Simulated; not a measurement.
**Nudged elastic band of BH3Cl2O**

- system: BH3Cl2O
- method: RKS B3LYP-D4/def2-SVP

One setting was made poor on purpose. It belongs to a series of runs on one base structure; here: band between the two ends. Figures and captions count atoms from 1; the log counts them from 0 in places.

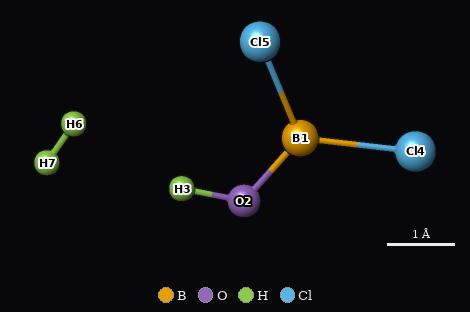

**Figure 1.** The starting structure (ball-and-stick view, seen at a tilt; atoms are numbered from 1 in the order of the input). Bond lengths as drawn: B–Cl 1.76 to 1.78 Å, B–O 1.34 Å, H–H 0.76 Å and H–O 0.97 Å.

## Input file
```yaml
crystal:
  periodic: [false, false, false]
  atoms:
    - { symbol: B, position_ang: [0.12417, -0.706415, -0.142746] }
    - { symbol: O, position_ang: [0.49055, -0.413944, 1.110048] }
    - { symbol: H, position_ang: [0.22349, 0.469861, 1.403154] }
    - { symbol: Cl, position_ang: [0.541863, -2.278075, -0.812526] }
    - { symbol: Cl, position_ang: [-0.775251, 0.463285, -1.139109] }
    - { symbol: H, position_ang: [-0.593648, 2.300326, 1.325849] }
    - { symbol: H, position_ang: [-0.344173, 2.38296, 2.04093] }
basis:
  gaussian: { orbitals: def2-SVP }
hamiltonian:
  xc: b3lyp
  dispersion: d4
neb:
  order_check: false
  images: 5
  f_tol: 0.05
  max_iterations: 60
  initial_path: linear
  final_atoms:
    - { symbol: B, position_ang: [0.1544874, 0.41962736, -0.09963561] }
    - { symbol: O, position_ang: [0.07017162, 0.61177146, 1.55707516] }
    - { symbol: H, position_ang: [0.26123827, -0.27268281, 1.92550081] }
    - { symbol: Cl, position_ang: [0.64628231, -1.34439366, -0.25019898] }
    - { symbol: Cl, position_ang: [-1.57052912, 0.79274718, -0.61032348] }
    - { symbol: H, position_ang: [0.97474739, 1.2062221, -0.47965731] }
    - { symbol: H, position_ang: [-0.86939687, 0.80470637, 1.74283942] }
```

Machine: 1 thread of Arm Neoverse V1, 24 GiB of memory available, shared host.

Launch command:
```bash
dft run input.yaml --threads 1 --pin off --max-ram 2048MiB --backend cpu --events-out ev --progress --plain --runs-dir out
```

## What the program printed
```
Engine: dft, aarch64-unknown-linux-gnu
Functional definition: B3LYP
  parameter a0 = 0.2
  parameter ax = 0.72
  parameter ac = 0.81
  exchange = (1 - a0 - ax)*slater_x + ax*b88_x + a0*exact_x
  correlation = (1 - ac)*vwn_rpa_c + ac*lyp_c
812 factors; integrals over basis functions are off by at most 3.7e-4 eV
mean field evaluation 1: about -27807.9352 eV, gradient 4.6e1 eV
mean field evaluation 2: about -27799.5408 eV, gradient 8.1e1 eV
mean field evaluation 4: about -27811.5766 eV, gradient 1.5e0 eV
mean field evaluation 8: about -27811.6170 eV, gradient 2.8e-2 eV
mean field -27811.61701018 eV, -1022.0580737330 hartree, gradient 7.0e-5 eV, S^2 0.000000; 0 other end points of the search recorded, 0 dependent functions left out
the calculation of the forces begins
reference -27811.61723263 eV, -1022.0580819078 hartree; 25, 25 occupied and 54, 54 virtual orbitals, 812 factors
814 factors; integrals over basis functions are off by at most 9.2e-4 eV
mean field evaluation 16: about -27808.1956 eV, gradient 3.8e1 eV
mean field -27810.80467178 eV, -1022.0282208475 hartree, gradient 1.8e-5 eV, S^2 0.000000; 0 other end points of the search recorded, 0 dependent functions left out
[... from here on the field's lines of each further geometry are left out, up to the last ...]
NEB iter   1: max|band force component| = 5.517e0 eV/Å  barrier→ = 7.3155 eV  barrier← = 6.5233 eV  Δτ_max = 0.2000 Å  (189 SCF iters)
NEB iter   2: max|band force component| = 4.299e0 eV/Å  barrier→ = 5.3361 eV  barrier← = 4.5438 eV  Δτ_max = 0.2000 Å  (170 SCF iters)
NEB iter   3: max|band force component| = 1.048e1 eV/Å  barrier→ = 4.2661 eV  barrier← = 3.4739 eV  Δτ_max = 0.1019 Å  (149 SCF iters)
NEB iter   4: max|band force component| = 4.351e0 eV/Å  barrier→ = 3.6841 eV  barrier← = 2.8918 eV  Δτ_max = 0.2000 Å  (144 SCF iters)
NEB iter   5: max|band force component| = 2.825e0 eV/Å  barrier→ = 2.6030 eV  barrier← = 1.8108 eV  Δτ_max = 0.2000 Å  (144 SCF iters)
NEB iter   6: max|band force component| = 2.008e0 eV/Å  barrier→ = 1.7542 eV  barrier← = 0.9619 eV  Δτ_max = 0.2000 Å  (139 SCF iters)
NEB iter   7: max|band force component| = 1.361e0 eV/Å  barrier→ = 1.7750 eV  barrier← = 0.9828 eV  Δτ_max = 0.2000 Å  (138 SCF iters)
NEB iter   8: max|band force component| = 1.260e0 eV/Å  barrier→ = 1.8173 eV  barrier← = 1.0251 eV  Δτ_max = 0.2000 Å  (143 SCF iters)
NEB iter   9: max|band force component| = 4.126e0 eV/Å  barrier→ = 2.0826 eV  barrier← = 1.2904 eV  Δτ_max = 0.1000 Å  (147 SCF iters)
NEB iter  10: max|band force component| = 9.230e-1 eV/Å  barrier→ = 2.2145 eV  barrier← = 1.4223 eV  Δτ_max = 0.2000 Å  (141 SCF iters)
NEB iter  11: max|band force component| = 1.210e0 eV/Å  barrier→ = 2.1945 eV  barrier← = 1.4022 eV  Δτ_max = 0.1047 Å  (149 SCF iters)
NEB iter  12: max|band force component| = 1.274e0 eV/Å  barrier→ = 1.9097 eV  barrier← = 1.1175 eV  Δτ_max = 0.1009 Å  (145 SCF iters)
NEB iter  13: max|band force component| = 1.334e0 eV/Å  barrier→ = 1.6285 eV  barrier← = 0.8363 eV  Δτ_max = 0.0993 Å  (144 SCF iters)
NEB iter  14: max|band force component| = 1.477e0 eV/Å  barrier→ = 1.3358 eV  barrier← = 0.5436 eV  Δτ_max = 0.0502 Å  (145 SCF iters)
NEB iter  15: max|band force component| = 9.331e-1 eV/Å  barrier→ = 1.1548 eV  barrier← = 0.3626 eV  Δτ_max = 0.0504 Å  (146 SCF iters)
NEB iter  16: max|band force component| = 1.683e0 eV/Å  barrier→ = 1.0620 eV  barrier← = 0.2697 eV  Δτ_max = 0.0250 Å  (145 SCF iters)
NEB iter  17: max|band force component| = 5.377e-1 eV/Å  barrier→ = 1.0330 eV  barrier← = 0.2408 eV  Δτ_max = 0.0502 Å  (145 SCF iters)
NEB iter  18: max|band force component| = 2.103e0 eV/Å  barrier→ = 1.1105 eV  barrier← = 0.3183 eV  CI = image 4  Δτ_max = 0.1014 Å  (144 SCF iters)
NEB iter  19: max|band force component| = 1.804e0 eV/Å  barrier→ = 1.2754 eV  barrier← = 0.4832 eV  CI = image 4  Δτ_max = 0.1969 Å  (145 SCF iters)
NEB iter  20: max|band force component| = 1.595e0 eV/Å  barrier→ = 1.8781 eV  barrier← = 1.0859 eV  CI = image 4  Δτ_max = 0.1964 Å  (150 SCF iters)
NEB iter  21: max|band force component| = 1.845e0 eV/Å  barrier→ = 2.2924 eV  barrier← = 1.5001 eV  CI = image 4  Δτ_max = 0.1975 Å  (143 SCF iters)
NEB iter  22: max|band force component| = 1.268e0 eV/Å  barrier→ = 1.9868 eV  barrier← = 1.1946 eV  CI = image 4  Δτ_max = 0.2000 Å  (150 SCF iters)
NEB iter  23: max|band force component| = 1.697e0 eV/Å  barrier→ = 2.0967 eV  barrier← = 1.3044 eV  CI = image 4  Δτ_max = 0.0994 Å  (149 SCF iters)
NEB iter  24: max|band force component| = 4.247e-1 eV/Å  barrier→ = 2.0455 eV  barrier← = 1.2532 eV  CI = image 4  Δτ_max = 0.1957 Å  (144 SCF iters)
NEB iter  25: max|band force component| = 4.247e-1 eV/Å  barrier→ = 2.0348 eV  barrier← = 1.2425 eV  CI = image 4  Δτ_max = 0.1004 Å  (145 SCF iters)
NEB iter  26: max|band force component| = 2.965e-1 eV/Å  barrier→ = 2.0296 eV  barrier← = 1.2374 eV  CI = image 4  Δτ_max = 0.0674 Å  (138 SCF iters)
NEB iter  27: max|band force component| = 2.378e-1 eV/Å  barrier→ = 2.0275 eV  barrier← = 1.2352 eV  CI = image 4  Δτ_max = 0.0623 Å  (141 SCF iters)
NEB iter  28: max|band force component| = 2.965e-1 eV/Å  barrier→ = 2.0262 eV  barrier← = 1.2340 eV  CI = image 4  Δτ_max = 0.0312 Å  (133 SCF iters)
NEB iter  29: max|band force component| = 1.695e-1 eV/Å  barrier→ = 2.0256 eV  barrier← = 1.2334 eV  CI = image 4  Δτ_max = 0.0314 Å  (137 SCF iters)
NEB iter  30: max|band force component| = 6.000e-2 eV/Å  barrier→ = 2.0253 eV  barrier← = 1.2331 eV  CI = image 4  Δτ_max = 0.0416 Å  (133 SCF iters)
the calculation of the forces begins
reference -27810.80331818 eV, -1022.0281711035 hartree; 25, 25 occupied and 54, 54 virtual orbitals, 814 factors
812 factors; integrals over basis functions are off by at most 1.2e-3 eV
mean field -27809.56847122 eV, -1021.9827913149 hartree, gradient 8.7e-6 eV, S^2 0.000000; 1 other end points of the search recorded, 0 dependent functions left out
the calculation of the forces begins
reference -27809.56867069 eV, -1021.9827986450 hartree; 25, 25 occupied and 54, 54 virtual orbitals, 812 factors
NEB iter  31: max|band force component| = 3.761e-2 eV/Å  barrier→ = 2.0251 eV  barrier← = 1.2329 eV  CI = image 4  Δτ_max = 0.0000 Å  (254 SCF iters)
```

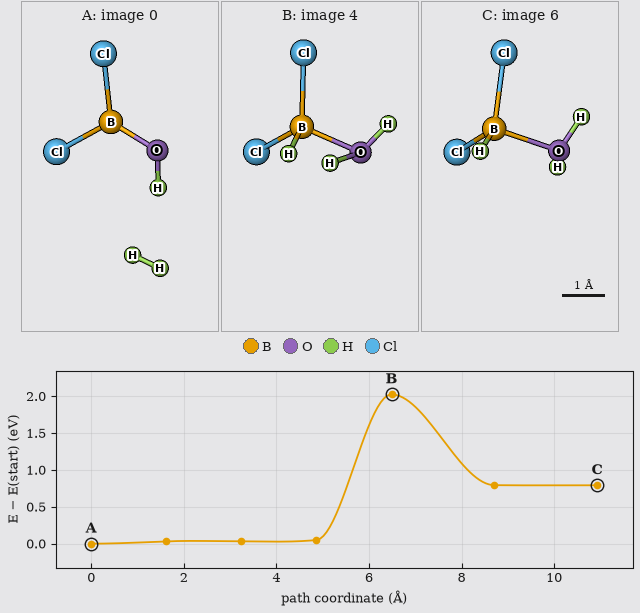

**Figure 2.** Images of the last band (counted from 0; ball-and-stick, seen at a tilt) above the energy along the path; the line is a cubic interpolation that uses the forces. The highest image is number 4, 2.025 eV above the start and 1.233 eV above the end (the climbing image); the end lies 0.792 eV above the start. The path is 10.93 Å long. The band converged in 31 iterations.

```
Total energy: -27809.81776387 eV, -1021.9919526507 hartree
Atom 0 at    -0.194826     0.197192     0.127386 Å, force     0.008587     0.014514     0.000122 eV/Å
Atom 1 at    -0.314089     0.325954     1.656303 Å, force    -0.012668     0.004881    -0.006409 eV/Å
Atom 2 at     0.359651    -0.228428     2.083072 Å, force     0.012976     0.004128     0.001627 eV/Å
Atom 3 at     1.109652    -0.950788    -0.365227 Å, force     0.004300    -0.006922    -0.001874 eV/Å
Atom 4 at    -1.773522     0.113314    -0.705365 Å, force    -0.010439    -0.000099    -0.004773 eV/Å
Atom 5 at     0.295015     1.471317    -0.015845 Å, force    -0.000582    -0.008176    -0.002697 eV/Å
Atom 6 at     0.185119     1.289437     1.005277 Å, force    -0.002176    -0.008325     0.014003 eV/Å
Dipole moment:     0.337766     0.198244     0.460482 e Å
this run last wrote the band of iteration 31 to [file]
```

## The last band as extended XYZ (Å, eV, eV/Å)
```
7
Properties=species:S:1:pos:R:3:forces:R:3 image=0 energy=-27811.84270
B     0.1242   -0.7064   -0.1427   -0.0030   0.0016  -0.0048
O     0.4905   -0.4139    1.1100    0.0081  -0.0039   0.0145
H     0.2235    0.4699    1.4032   -0.0054   0.0043  -0.0084
Cl    0.5419   -2.2781   -0.8125   -0.0003  -0.0029  -0.0035
Cl   -0.7753    0.4633   -1.1391    0.0005   0.0018   0.0028
H    -0.5936    2.3003    1.3258    0.0008  -0.0015  -0.0002
H    -0.3442    2.3830    2.0409   -0.0008   0.0007  -0.0005
7
Properties=species:S:1:pos:R:3:forces:R:3 image=1 energy=-27811.81151
B    -0.0971   -0.7594    0.0183    0.0019  -0.0047   0.0039
O     0.2935   -0.4885    1.2715    0.0187  -0.0068  -0.0032
H    -0.2523    0.1735    1.7166   -0.0230   0.0165   0.0007
Cl    0.8343   -1.9155   -0.9242   -0.0026  -0.0082  -0.0095
Cl   -1.5236    0.0210   -0.6969    0.0111   0.0116   0.0102
H    -0.1052    2.7024    1.0109   -0.0169  -0.0100  -0.0045
H     0.5175    2.4846    1.3892    0.0107   0.0016   0.0026
7
Properties=species:S:1:pos:R:3:forces:R:3 image=2 energy=-27811.81121
B    -0.3659   -0.7331    0.0789    0.0135  -0.0068   0.0023
O    -0.2264   -0.1297    1.2704   -0.0060   0.0085   0.0034
H     0.6437   -0.2532    1.6742    0.0001  -0.0049  -0.0087
Cl    0.9621   -1.6634   -0.6424   -0.0056   0.0052   0.0037
Cl   -1.8992   -0.5858   -0.7667   -0.0045  -0.0038  -0.0032
H     0.4203    3.1412    1.0426    0.0018   0.0012   0.0021
H     0.1325    2.4420    1.1286    0.0007   0.0006   0.0004
7
Properties=species:S:1:pos:R:3:forces:R:3 image=3 energy=-27811.79299
B    -0.3985   -0.4538    0.2967   -0.0092  -0.0345   0.0066
O    -0.3755   -0.2975    1.6295   -0.0080  -0.0273  -0.0001
H     0.4949   -0.4504    2.0220   -0.0021  -0.0073   0.0010
Cl    1.0589   -0.9205   -0.6027   -0.0035  -0.0071  -0.0029
Cl   -1.9120   -0.1950   -0.5592   -0.0034  -0.0125   0.0009
H     0.5173    2.3478    0.1475    0.0191   0.0417   0.0052
H     0.2820    2.1875    0.8518    0.0070   0.0470  -0.0106
7
Properties=species:S:1:pos:R:3:forces:R:3 image=4 energy=-27809.81756
B    -0.1948    0.1972    0.1274    0.0086   0.0145   0.0001
O    -0.3141    0.3260    1.6563   -0.0127   0.0049  -0.0064
H     0.3597   -0.2284    2.0831    0.0130   0.0041   0.0016
Cl    1.1097   -0.9508   -0.3652    0.0043  -0.0069  -0.0019
Cl   -1.7735    0.1133   -0.7054   -0.0104  -0.0001  -0.0048
H     0.2950    1.4713   -0.0158   -0.0006  -0.0082  -0.0027
H     0.1851    1.2894    1.0053   -0.0022  -0.0083   0.0140
7
Properties=species:S:1:pos:R:3:forces:R:3 image=5 energy=-27811.04886
B    -0.0175    0.4103   -0.1321   -0.0360   0.0000  -0.0041
O    -0.1009    0.7856    1.4921   -0.0007   0.0223   0.0099
H    -0.8696    0.2893    1.8341   -0.0139   0.0010  -0.0100
Cl    1.4865   -0.6421   -0.2079    0.0152  -0.0026  -0.0019
Cl   -1.6028   -0.4793   -0.3922    0.0193   0.0038   0.0097
H     0.0734    1.4608   -0.7015    0.0016   0.0004  -0.0110
H     0.6979    0.3934    1.8931    0.0145  -0.0249   0.0073
7
Properties=species:S:1:pos:R:3:forces:R:3 image=6 energy=-27811.05047
B     0.1794    0.4566   -0.0841   -0.0013  -0.0013  -0.0022
O     0.0135    0.5672    1.5739    0.0017   0.0002  -0.0009
H     0.2194   -0.3267    1.9100   -0.0011  -0.0006   0.0010
Cl    0.7406   -1.2807   -0.2919   -0.0024   0.0031  -0.0001
Cl   -1.5331    0.7949   -0.6574    0.0031  -0.0026   0.0008
H     0.9872    1.2875   -0.3890    0.0006   0.0009   0.0004
H    -0.9399    0.7192    1.7241   -0.0007   0.0003   0.0009
```

## Key numbers

- outcome: converged
- highest image above the start: 2.025 eV
- highest image above the end: 1.233 eV
- wall time: 7.3 min
- peak memory: 0.15 GiB

## Remarks

A deliberately poor setting: straight start. Whether the highest image is a saddle point, and of what order, was not checked.
